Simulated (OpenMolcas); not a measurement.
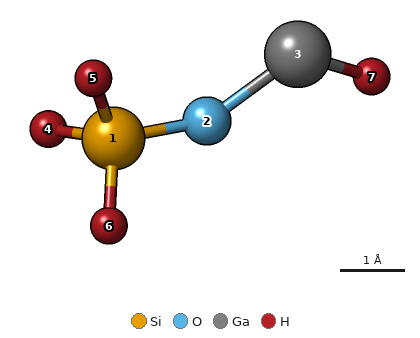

The input geometry (ball-and-stick view, seen at a tilt; atoms are numbered from 1 in the order of the input). Sticks mark near contacts.

# GaSiH$_{4}$O: excited-state calculation (part 1 of 3)

System: GaSiH$_{4}$O, multiplicity 2.
Method: CASPT2/cc-pVDZ (OpenMolcas 26.06).

Some settings of this run were made unusual or wrong on purpose. The geometry comes from this level: PBE0-D4/def2-TZVP.

Input file:
```
&gateway
  coord
  7
  angstrom
  Si      -0.907100       0.576700      -0.244500
  O        0.281700      -0.375400       0.340400
  Ga       1.972300      -0.895800       0.047800
  H       -2.099000      -0.248300      -0.578700
  H       -0.473700       1.297400      -1.475800
  H       -1.295700       1.586500       0.776300
  H        2.521500      -1.941000       1.134400
  basis=cc-pVDZ
  group=NoSym
  ricd

&seward

&rasscf
  fileorb=$CurrDir/step2.RasOrb
  spin=2
  nactel=5 0 0
  inactive=26
  ras2=6
  ciroot=3 3 1
  orblisting=Nothing
  StateAverage

&caspt2
  multistate=all
```

Launched with:
```bash
export MOLCAS_MEM=1860
pymolcas step15.inp > step15.log
```

Log:
```
--- Start Module: gateway ---

                                              &GATEWAY

                       available to each process: 1.9 GB of memory, 1 thread

++    Symmetry information:
      ---------------------

                    Character Table for C1

                             E
                    a        1  x, y, xy, Rz, z, xz, Ry, yz, Rx, I
--

++    Basis set information:
      ----------------------

      Basis set label: SI.CC-PVDZ.........

      Electronic valence basis set:
      ------------------
      Associated Effective Charge  14.000000 au
      Associated Actual Charge     14.000000 au
      Nuclear Model: Point charge

      Shell  nPrim  nBasis  Cartesian Spherical Contaminant
         s      12       4        X
         p       8       3        X
         d       1       1                 X

      Basis set label: O.CC-PVDZ.........

      Electronic valence basis set:
      ------------------
      Associated Effective Charge   8.000000 au
      Associated Actual Charge      8.000000 au
      Nuclear Model: Point charge

      Shell  nPrim  nBasis  Cartesian Spherical Contaminant
         s       9       3        X
         p       4       2        X
         d       1       1                 X

      Basis set label: GA.CC-PVDZ.........

      Electronic valence basis set:
      ------------------
      Associated Effective Charge  31.000000 au
      Associated Actual Charge     31.000000 au
      Nuclear Model: Point charge

      Shell  nPrim  nBasis  Cartesian Spherical Contaminant
         s      14       5        X
         p      11       4        X
         d       6       2                 X

      Basis set label: H.CC-PVDZ.........

      Electronic valence basis set:
      ------------------
      Associated Effective Charge   1.000000 au
      Associated Actual Charge      1.000000 au
      Nuclear Model: Point charge

      Shell  nPrim  nBasis  Cartesian Spherical Contaminant
         s       4       2        X
         p       1       1        X
--

++    Molecular structure info:
      -------------------------

                    ************************************************
                    **** Cartesian Coordinates / bohr, angstrom ****
                    ************************************************

     Center  Label                x              y              z                     x              y              z
        1      SI1             -1.714171       1.089805      -0.462038             -0.907100       0.576700      -0.244500
        2      O2               0.532336      -0.709403       0.643263              0.281700      -0.375400       0.340400
        3      GA3              3.727107      -1.692817       0.090329              1.972300      -0.895800       0.047800
        4      H4              -3.966535      -0.469219      -1.093585             -2.099000      -0.248300      -0.578700
        5      H5              -0.895163       2.451731      -2.788858             -0.473700       1.297400      -1.475800
        6      H6              -2.448518       2.998050       1.466994             -1.295700       1.586500       0.776300
        7      H7               4.764944      -3.667958       2.143705              2.521500      -1.941000       1.134400

                    ***************************************
                    *    InterNuclear Distances / bohr    *
                    ***************************************

               1 SI1           2 O2            3 GA3           4 H4            5 H5            6 H6
    1 SI1      0.000000
    2 O2       3.083120        0.000000
    3 GA3      6.136415        3.388126        0.000000
    4 H4       2.811148        4.828475        7.879782        0.000000
    5 H5       2.817748        4.879546        6.843418        4.565000        0.000000
    6 H6       2.811020        4.827964        7.876407        4.569781        4.563294        0.000000
    7 H7       8.450156        5.377672        3.032268        9.846355        9.685948        9.845184

               7 H7
    7 H7       0.000000

                    *******************************************
                    *    InterNuclear Distances / angstrom    *
                    *******************************************

               1 SI1           2 O2            3 GA3           4 H4            5 H5            6 H6
    1 SI1      0.000000
    2 O2       1.631517        0.000000
    3 GA3      3.247251        1.792919        0.000000
    4 H4       1.487595        2.555119        4.169801        0.000000
    5 H5       1.491088        2.582145        3.621381        2.415694        0.000000
    6 H6       1.487528        2.554849        4.168015        2.418224        2.414791        0.000000
    7 H7       4.471630        2.845741        1.604607        5.210467        5.125583        5.209847

               7 H7
    7 H7       0.000000

                    **************************************
                    *    Valence Bond Angles / degree    *
                    **************************************
                          Atom centers                 Phi
                      4 H4       1 SI1      5 H5       108.39
                      4 H4       1 SI1      6 H6       108.74
                      5 H5       1 SI1      6 H6       108.33
--

            Nuclear Potential Energy            226.86239322 au

--- Stop Module: gateway /rc=_RC_ALL_IS_WELL_ ---

--- Start Module: seward ---

                                              &SEWARD

                       available to each process: 1.9 GB of memory, 1 thread

               SEWARD will generate:
                  Multipole Moment integrals up to order  2
                  Kinetic Energy integrals
                  Nuclear Attraction integrals (point charge)
                  One-Electron Hamiltonian integrals
                  Velocity integrals
                  Orbital angular momentum around (  1.8377  -0.8228   0.0283 )
                  Velocity quadrupole around (  1.8377  -0.8228   0.0283 )
                  RI decomposed two-electron repulsion integrals stored Cholesky style
                   - acCD auxiliary basis
                   - CD Threshold:   1.00E-04

                   Integrals are discarded if absolute value <: 1.00E-14
                   Integral cutoff threshold is set to       <: 1.00E-16

            Nuclear Potential Energy            226.86239322 au

      Basis set specifications :
      Symmetry species         a
      Basis functions           79

--- Stop Module: seward /rc=_RC_ALL_IS_WELL_ ---
--- Module seward spent 1 second ---

--- Start Module: rasscf ---

                                              &RASSCF

                       available to each process: 1.9 GB of memory, 1 thread

      Header of the ONEINT file:
      --------------------------

      OrdInt status: non-squared

      Cartesian coordinates in angstrom:
      -----------------------------------------------------
      No.  Label        X            Y            Z
      -----------------------------------------------------
       1   SI1       -0.90710000   0.57670000  -0.24450000
       2   O2         0.28170000  -0.37540000   0.34040000
       3   GA3        1.97230000  -0.89580000   0.04780000
       4   H4        -2.09900000  -0.24830000  -0.57870000
       5   H5        -0.47370000   1.29740000  -1.47580000
       6   H6        -1.29570000   1.58650000   0.77630000
       7   H7         2.52150000  -1.94100000   1.13440000
      -----------------------------------------------------
      Nuclear repulsion energy =  226.86239322

++    Wave function specifications:
      -----------------------------

      Number of closed shell electrons          52
      Number of electrons in active shells       5
      Max number of holes in RAS1 space          0
      Max nr of electrons in RAS3 space          0
      Number of inactive orbitals               26
      Number of active orbitals                  6
      Number of secondary orbitals              47
      Spin quantum number                      0.5
      State symmetry                             1
--

++    Orbital specifications:
      -----------------------

      Symmetry species                           1
                                                 a
      Frozen orbitals                            0
      Inactive orbitals                         26
      Active orbitals                            6
      RAS1 orbitals                              0
      RAS2 orbitals                              6
      RAS3 orbitals                              0
      Secondary orbitals                        47
      Deleted orbitals                           0
      Number of basis functions                 79
--

++    CI expansion specifications:
      ----------------------------

      Number of CSFs                           210
      Number of determinants                   300
      Number of root(s) required                 3
      Root chosen for geometry opt.              3
      CI roots used                              1     2     3
      weights                                0.333 0.333 0.333
      highest root included in the CI            3
      max. size of the explicit Hamiltonian    200
--

++    Optimization specifications:
      ----------------------------

      RASSCF algorithm: LK RI/DF
      Maximum number of macro iterations       200
      Maximum number of SX iterations          100
      Threshold for RASSCF energy            1.000E-08
      Threshold for max MO rotation          1.000E-01
      Threshold for max BLB element          1.000E-04
      Level shift parameter                  5.000E-01
      Make Quasi-Newton update
--

      The MO-coefficients are taken from the file:
      step2.RasOrb
      Title: RASSCF average (pseudo-natural) orbitals

      Total molecular charge    0.00

      ************************************************************************************************************************
      *                                            Wave function control section                                             *
      ************************************************************************************************************************

                                         RASSCF iterations: Energy and convergence statistics
                                         ----------------------------------------------------

          iter iter root      energy       change     param      element    value   shift minimum  type update hh:mm:ss
 Nr of preliminary CI iterations:   1
      Total energies have been shifted. Add                -2000.00 au
        1   1    4    0  -289.28472297    0.00E+00  -1.63E-04   31  60 1  3.74E-05   0.33   0.00    SX    NO    0:00:00
        2   2    4    0  -289.28473782   -1.48E-05* -4.07E-05   16  29 1  1.08E-05   0.33   0.00    SX    NO    0:00:00
        3   1    4    0  -289.28473782   -1.97E-09   2.38E-05   24  29 1  4.22E-06   0.33   0.00    SX    NO    0:00:00
        4   4    4    0  -289.28473850   -6.78E-07* -4.57E-05   16  31 1  2.30E-05   0.33   0.00    SX    NO    0:00:00
        5   1    4    0  -289.28473850   -4.07E-09  -4.07E-05   16  72 1 -5.42E-06   0.33   1.64    QN   YES    0:00:00
      Convergence after  5 iterations
        6   3    4    0  -289.28473850   -2.78E-09  -4.07E-05   16  72 1  5.37E-06   0.33   1.64    QN   YES    0:00:00

      ************************************************************************************************************************
                                                      Wave function printout:
                       occupation of active orbitals, and spin coupling of open shells (u,d: Spin up or down)
      ************************************************************************************************************************

      Note: transformation to natural orbitals
      has been made, which may change the order of the CSFs.

      printout of CI-coefficients larger than  0.05 for root  1
      energy=   -2289.384503
      conf/sym  111111     Coeff  Weight
             1  22u000  -0.93475 0.87376
             3  u22000   0.05547 0.00308
             5  2200u0   0.31992 0.10235
            57  20u002  -0.06164 0.00380

      printout of CI-coefficients larger than  0.05 for root  2
      energy=   -2289.286192
      conf/sym  111111     Coeff  Weight
             4  220u00  -0.98177 0.96387
            19  022u00   0.09146 0.00837
            25  u2ud00   0.08088 0.00654
           109  200u02  -0.06446 0.00415

      printout of CI-coefficients larger than  0.05 for root  3
      energy=   -2289.183520
      conf/sym  111111     Coeff  Weight
             1  22u000   0.31186 0.09726
             3  u22000   0.10660 0.01136
             5  2200u0   0.91248 0.83263
             7  2udu00   0.12455 0.01551
            16  ud2u00  -0.05413 0.00293
            20  0220u0  -0.08118 0.00659
            22  2uud00  -0.08075 0.00652
            77  uuddu0  -0.05214 0.00272
           110  2000u2   0.05874 0.00345

      Natural orbitals and occupation numbers for root  1
      sym 1:   1.989380   1.974937   1.002431   0.002296   0.006683   0.024273

      Natural orbitals and occupation numbers for root  2
      sym 1:   1.964272   1.977275   0.040911   0.999824   0.000463   0.017255

      Natural orbitals and occupation numbers for root  3
      sym 1:   1.955291   1.943832   0.071220   0.051842   0.969219   0.008596

      ************************************************************************************************************************
      *                                                    Final results                                                     *
      ************************************************************************************************************************

++    Final optimization conditions:
      ------------------------------

      Average CI energy                           -2289.28473850
      RASSCF energy for state  3                  -2289.18352021
      Super-CI energy                                -0.00000000
      RASSCF energy change                            0.00000000
      Max change in MO coefficients               1.102E-04
      Max non-diagonal density matrix element    -4.067E-05
      Maximum BLB matrix element                  5.365E-06
      (orbital pair  16,  72 in symmetry   1)
      Norm of electronic gradient            6.035E-02
--

      Final state energy(ies):
      ------------------------

::    RASSCF root number  1 Total energy:  -2289.38450318
::    RASSCF root number  2 Total energy:  -2289.28619212
::    RASSCF root number  3 Total energy:  -2289.18352021
      Von Neumann Entropy (Root   1) =  0.64101

      Mulliken population analysis for root number:  1
      -----------------------------------------------

++    Molecular charges:
      ------------------

      Mulliken charges per centre
      ---------------------------

                SI1     O2      GA3     H4      H5      H6      H7
      Total   13.2238  8.7910 30.4514  1.1408  1.1542  1.1410  1.0979

      N-E      0.7762 -0.7910  0.5486 -0.1408 -0.1542 -0.1410 -0.0979

      Total electronic charge=   57.000000

      Total            charge=   -0.000000
--

      Expectation values of various properties for root number:  1
      -----------------------------------------------------------

++    Molecular properties:
      ---------------------

      Charge (e):
                      =   -0.0000
      Dipole Moment (debye):
      Origin of the operator (angstrom)=    0.9725   -0.4354    0.0150
                   X=  9.2171E-01               Y= -6.6801E-03               Z= -5.3580E-01           Total=  1.0661E+00
      Quadrupole Moment (debye*angstrom):
      Origin of the operator (angstrom)=    0.9725   -0.4354    0.0150
                  XX= -3.8787E+01              XY=  6.7372E-01              XZ=  8.3481E-01              YY= -3.7470E+01
                  YZ=  1.8059E+00              ZZ= -3.8761E+01
      In traceless form (debye*angstrom)
                  XX= -6.7212E-01              XY=  1.0106E+00              XZ=  1.2522E+00              YY=  1.3041E+00
                  YZ=  2.7089E+00              ZZ= -6.3196E-01
--

      Mulliken spin population analysis for root number:  1
      ---------------------------------------------------

++    Molecular charges:
      ------------------

      Mulliken spin population per centre
      ---------------------------

                SI1     O2      GA3     H4      H5      H6      H7
      Total    0.0011  0.0649  0.8262  0.0001 -0.0001  0.0001  0.1076

      Total electronic spin=    1.000000
--

      Von Neumann Entropy (Root   2) =  0.71861

      Mulliken population analysis for root number:  2
      -----------------------------------------------

++    Molecular charges:
      ------------------

      Mulliken charges per centre
      ---------------------------

                SI1     O2      GA3     H4      H5      H6      H7
      Total   13.2069  8.6883 30.6704  1.1415  1.1536  1.1416  0.9977

      N-E      0.7931 -0.6883  0.3296 -0.1415 -0.1536 -0.1416  0.0023

      Total electronic charge=   57.000000

      Total            charge=   -0.000000
--

      Expectation values of various properties for root number:  2
      -----------------------------------------------------------

++    Molecular properties:
      ---------------------
```

Run time: the OpenMolcas run behind this (7 atoms in its input) needed 9.9 s (wall time) on one thread of AMD EPYC 7R43 (Zen 3). The host was shared with other jobs, which can slow a run.
